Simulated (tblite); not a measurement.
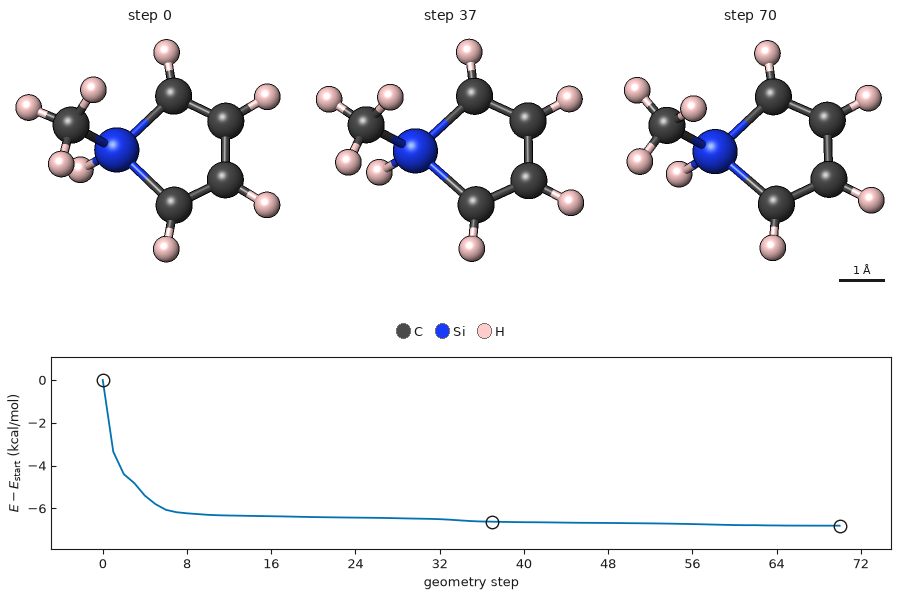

Frames of a relaxation of C₅H₈Si, marked on the history of the run. A ball-and-stick model, seen at a tilt.

Method: GFN2-xTB geometry optimisation, gas phase (tblite 0.8.0). 

> What happens along the run?

The energy falls by 6.80 kcal/mol in 70 geometry steps. The atom that moves furthest after the best rigid fit is an H atom (0.54 Å). Largest moves by element: H 0.54 Å, C 0.10 Å, Si 0.06 Å. Among the contacts that change: C–Si 1.829 → 1.889 Å, C–C 1.416 → 1.456 Å, C–H 1.119 → 1.082 Å, C–Si 1.867 → 1.899 Å. Among the angles between lasting bonds that change: C–C–H 127.6° → 122.2°, C–C–H 119.0° → 124.3°, C–C–H 120.0° → 124.3°. Among other motions, torsion angles change about C–Si by about 30°. From step 0 to 37: an H atom moves most (0.30 Å), energy −6.62 kcal/mol. From step 37 to 70: an H atom moves most (0.29 Å), energy −0.19 kcal/mol.

| step | E − E(0), kcal/mol |
| --- | --- |
| 0 | 0.00 |
| 1 | -3.35 |
| 2 | -4.40 |
| 3 | -4.82 |
| 4 | -5.40 |
| 5 | -5.79 |
| 6 | -6.06 |
| 7 | -6.18 |
| 8 | -6.23 |
| 9 | -6.26 |
| 10 | -6.30 |
| 13 | -6.34 |
| 16 | -6.36 |
| 19 | -6.39 |
| 23 | -6.42 |
| 26 | -6.44 |
| 29 | -6.47 |
| 32 | -6.50 |
| 35 | -6.59 |
| 38 | -6.63 |
| 42 | -6.65 |
| 45 | -6.67 |
| 48 | -6.68 |
| 51 | -6.69 |
| 54 | -6.71 |
| 57 | -6.74 |
| 61 | -6.78 |
| 64 | -6.79 |
| 67 | -6.80 |
| 70 | -6.80 |

The GFN2-xTB geometry optimisation behind this (14 atoms in its input) took 0.42 s of wall time on one thread of Arm Neoverse V1, with a peak memory of 0.17 GiB. The host was shared with other jobs.
